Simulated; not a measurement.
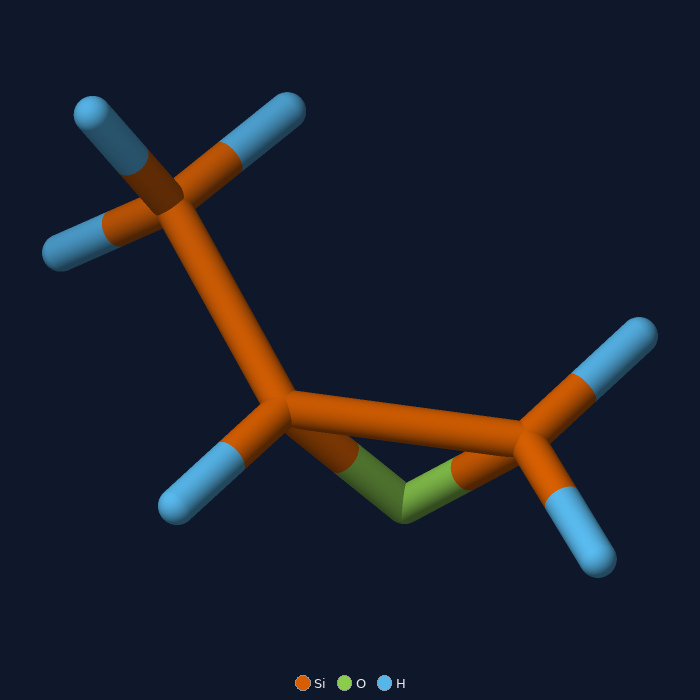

The picture shows the input geometry.

The calculation was set up as follows.

```yaml
crystal:
  periodic: [false, false, false]
  atoms:
    - {symbol: Si, position_ang: [-1.396932, 0.924992, -0.990216]}
    - {symbol: Si, position_ang: [-0.332816, -0.600695, 0.419094]}
    - {symbol: O, position_ang: [1.052366, -1.341076, -0.248960]}
    - {symbol: Si, position_ang: [1.779248, -0.481287, 1.013000]}
    - {symbol: H, position_ang: [-2.075650, 0.235697, -2.120792]}
    - {symbol: H, position_ang: [-2.414280, 1.670375, -0.200848]}
    - {symbol: H, position_ang: [-0.392845, 1.879096, -1.527716]}
    - {symbol: H, position_ang: [-1.264862, -1.575881, 1.048746]}
    - {symbol: H, position_ang: [2.411002, -1.339624, 2.044885]}
    - {symbol: H, position_ang: [2.717767, 0.577304, 0.565707]}
basis:
  gaussian: {orbitals: "6-31G*"}
hamiltonian: {xc: {name: r2SCAN}}
md: {timestep: 0.5 fs, n_steps: 30, ensemble: nvt_nose_hoover, temperature: 300, initial_velocities: maxwell_boltzmann, seed: 770}
```

It was started with:

```sh
dft run in.yaml --threads 2 --pin off --events-out ev --progress --plain --max-ram 4352MiB
```

Result (its end):

```
mean field -25772.89696131 eV, -947.1364938310 hartree, gradient 2.6e-5 eV, S^2 0.000000; 1 other end points of the search recorded, 0 dependent functions left out
the calculation of the forces begins
reference -25772.89697406 eV, -947.1364942997 hartree; 28, 28 occupied and 56, 56 virtual orbitals, 1017 factors
md step    30: t =    15.00 fs  T =   137.2 K  F+E_penalty+E_count = -25772.89696131 eV  E_kin = 0.141827 eV  conserved = -25772.75590707 eV  (28 SCF iters)
Total energy: -25772.89697406 eV, -947.1364942997 hartree
Atom 0 at    -1.398312     0.939212    -0.967720 Å, force    -0.478153     0.206631    -0.464445 eV/Å
Atom 1 at    -0.333947    -0.577017     0.358353 Å, force     0.831537    -0.255033     0.796552 eV/Å
Atom 2 at     1.054066    -1.442562    -0.214931 Å, force    -0.039845     0.434794     0.191083 eV/Å
Atom 3 at     1.795435    -0.475316     1.034738 Å, force    -0.704193    -0.008845    -0.540946 eV/Å
Atom 4 at    -1.975063     0.152373    -2.093882 Å, force    -0.049272     0.082754    -0.151226 eV/Å
Atom 5 at    -2.546462     1.454714    -0.170214 Å, force    -0.013267    -0.003034     0.083104 eV/Å
Atom 6 at    -0.661952     2.106494    -1.503784 Å, force     0.216942     0.014170    -0.018084 eV/Å
Atom 7 at    -1.415517    -1.356489     1.010868 Å, force     0.048214    -0.332835     0.047946 eV/Å
Atom 8 at     2.657988    -1.238008     1.965073 Å, force    -0.111410    -0.109167     0.140625 eV/Å
Atom 9 at     2.514104     0.716397     0.521724 Å, force     0.299448    -0.029435    -0.084608 eV/Å
Dipole moment:    -0.046348     0.195679     0.188467 e Å
```

The calculation finished and met its thresholds.

The calculation behind this (10 atoms in its input) needed 82 s of wall time on 2 threads of Arm Neoverse V2. The host was shared, so the time is rough. The program was a development build.
